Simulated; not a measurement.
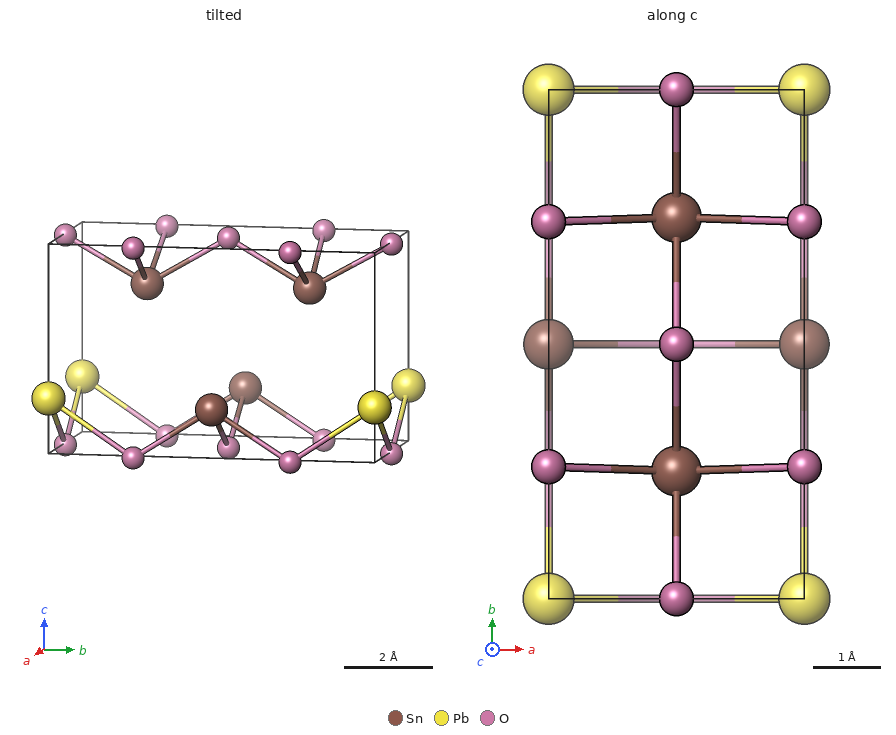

Ball-and-stick drawing of the structure, looking slightly off an axis and along the c axis. Atoms at the boundary of the conventional unit cell (the box) are drawn once for each face, edge or corner they touch.

Sn3PbO4, space group Pmm2 (No. 25), a = 3.842 Å, b = 7.647 Å, c = 4.858 Å, α = 90.00°, β = 90.00°, γ = 90.00°. Starting structure: a structure type filled with these elements by a generator (whether the compound takes this form wasn't checked). Earlier steps of the study, as a rule a relaxation of our own, may have changed the cell and positions, so they can lie some per cent off the listed ones. The program was used for an electronic-structure calculation on it.

This one geometry was computed with an electronic-structure code (DFT, plane waves, PAW) at five levels of theory: PBE, r2SCAN, PBE with spin-orbit coupling, HSE06 and PBE0.

### Which level gives the highest pressure at this volume, and what does that say about its equilibrium volume?

Highest: PBE (5.1 GPa) and PBE with spin-orbit coupling (5.0 GPa), which points to the largest equilibrium volume. Lowest, with the smallest volume: HSE06 (0.7 GPa) and PBE0 (0.7 GPa). Levels within 0.5 GPa of each other can't be told apart.

### How does the band gap change with the level of theory?

PBE with spin-orbit coupling: a gap of 0.10 eV, indirect; PBE: a gap of 0.23 eV, indirect; r2SCAN: a gap of 0.42 eV, indirect; HSE06: a gap of 0.66 eV, indirect; PBE0: a gap of 1.29 eV, indirect.

### Collect the results in a table.

| level | cutoff (eV) | k-mesh of the run's cell | gap (eV) | pressure (GPa) |
| --- | --- | --- | --- | --- |
| PBE | 420 | 6×4×6 | 0.23 | 5.1 |
| r2SCAN | 500 | 6×4×6 | 0.42 | 1.2 |
| PBE with spin-orbit coupling | 420 | 6×4×6 | 0.10 | 5.0 |
| HSE06 | 420 | 4×2×4 | 0.66 | 0.7 |
| PBE0 | 420 | 4×2×4 | 1.29 | 0.7 |

Gaps are taken on the k-mesh, the band path or extra points of each run.

Run times: 5 timed runs behind this (inputs of 8 atoms) took 21 s to 2.1 min of wall time each (median 1.7 min), on 4 threads of Arm Neoverse V1. Among them: PBE band structure, 21 s; r2SCAN single point, 23 s; HSE06 single point, 2.1 min; PBE0 single point, 2.1 min. Launch command: `dft run input.yaml --threads 4 --pin off --max-ram 6451MiB --backend cpu --events-out ev --progress --plain --runs-dir out`. This isn't a like-for-like benchmark. The hosts were shared with other jobs. The program was a development build.
